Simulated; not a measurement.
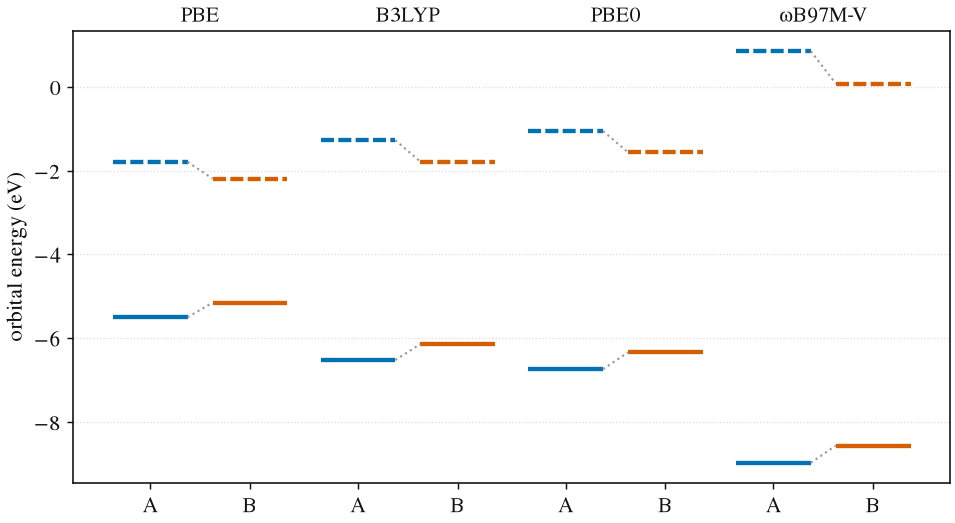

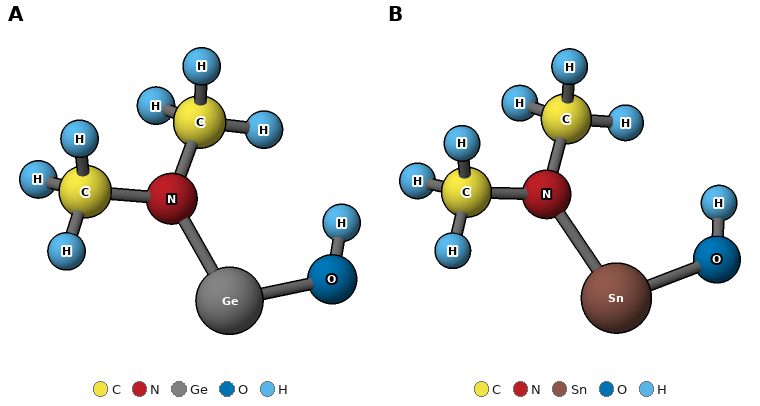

One change: A, C₂H₇GeNO (SMILES C[N](C)[Ge][OH]), becomes B, C₂H₇NOSn (SMILES C[N](C)[Sn][OH]). GeHO (bound through Ge) on N is replaced by SnHO (bound through Sn). HOMO (solid) and LUMO (dashed) computed in def2-TZVPP at PBE0-D4/def2-TZVP geometries, both minima by their frequencies, gas phase. Empty levels above zero depend strongly on the basis.

What does the change do to HOMO and LUMO?

Answer. PBE: the HOMO rises by 0.35 eV, the LUMO falls by 0.40 eV, and the separation goes from 3.70 to 2.96 eV. B3LYP: the HOMO rises by 0.38 eV, the LUMO falls by 0.51 eV, and the separation goes from 5.25 to 4.36 eV. PBE0: the HOMO rises by 0.40 eV, the LUMO falls by 0.51 eV, and the separation goes from 5.68 to 4.77 eV. ωB97M-V: the HOMO rises by 0.41 eV, the LUMO falls by 0.77 eV, and the separation goes from 9.82 to 8.64 eV.

Do the functionals agree on the effect?

Answer. They agree on the direction for both levels; the HOMO shift lies between 0.35 and 0.41 eV and the LUMO shift between −0.77 and −0.40 eV, while the separations themselves differ by up to 6.1 eV between functionals.

Note: core potentials past krypton; spin-orbit coupling is left out, and with Sn it can shift these values; one conformer of each flexible molecule.
